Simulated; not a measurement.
# Cu2O: a single-point run

The task is a single-point run on Cu2O. The structure is shown as the input types it. The cell is built on a prototype (antifluorite) and needn't be the phase found in nature.

Computed with an electronic-structure code (density functional or hybrid calculation with the settings of its input, plane waves, unless a step's input says otherwise).

3 further runs of the same task are left out: 3 that didn't finish.

### Step 1. Starting point

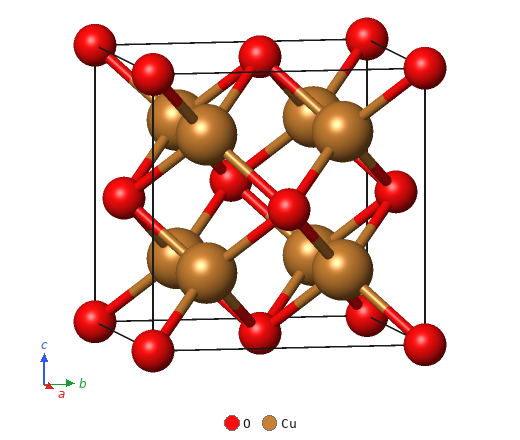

Start, viewed slightly off an axis; oxygen red, copper orange. Atoms on the faces are drawn again on the opposite ones. The cell drawn here is the conventional one.

As a file:

```
CELL_PARAMETERS angstrom
0.00000 2.54628 2.54628
2.54628 0.00000 2.54628
2.54628 2.54628 0.00000
ATOMIC_POSITIONS crystal
O 0.00000 0.00000 0.00000
Cu 0.25000 0.25000 0.25000
Cu 0.75000 0.75000 0.75000
```

### Step 2. Input and run

input.yaml

```yaml
crystal:
  lattice:
    - [0.0, 2.5462829316, 2.5462829316]
    - [2.5462829316, 0.0, 2.5462829316]
    - [2.5462829316, 2.5462829316, 0.0]
  atoms:
    - { symbol: O, position: [0.0, 0.0, 0.0] }
    - { symbol: Cu, position: [0.25, 0.25, 0.25] }
    - { symbol: Cu, position: [0.75, 0.75, 0.75] }
kpoints:
  mp_grid: { grid: [6, 6, 6] }
hamiltonian:
  xc: r2scan
  pseudopotentials: { kind: uspp }
scf:
  occupations: { method: fermi_dirac, width: 0.02 }
  n_extra_bands: 4
output:
  forces: true
  stress: true
  eigenvalues: true
```

Run with:

```sh
$ dft run input.yaml --threads 4 --pin off --max-ram 3686MiB --backend cpu --events-out ev --progress --plain --runs-dir out
```

Standard output:

```text
Error: YAML parse error: error: line 14 column 29: unknown variant `uspp`, expected one of nc, nc_fr, paw, paw_fr, all_electron
  --> <input>:14:29
   |
12 | hamiltonian:
13 |   xc: r2scan
14 |   pseudopotentials: { kind: uspp }
   |                             ^ unknown variant `uspp`, expected one of nc, nc_fr, paw, paw_fr, all_electron
15 | scf:
16 |   occupations: { method: fermi_dirac, width: 0.02 }
   |
```

Wall time 0.02 s (4 threads, shared host); peak memory 0.04 GiB.

### Step 3. Diagnosis

The run ended at the input check. Its message: «line 14 column 29: unknown variant `uspp`, expected one of nc, nc_fr, paw, paw_fr, all_electron»

A value is not one that its key takes.

The cure: give a value of the kind that the key takes.

### Step 4. Summary of results

| quantity | value |
| --- | --- |
| ending | refused |
| cause | value of the wrong kind |

In words: The run has to be repeated with the input mended.
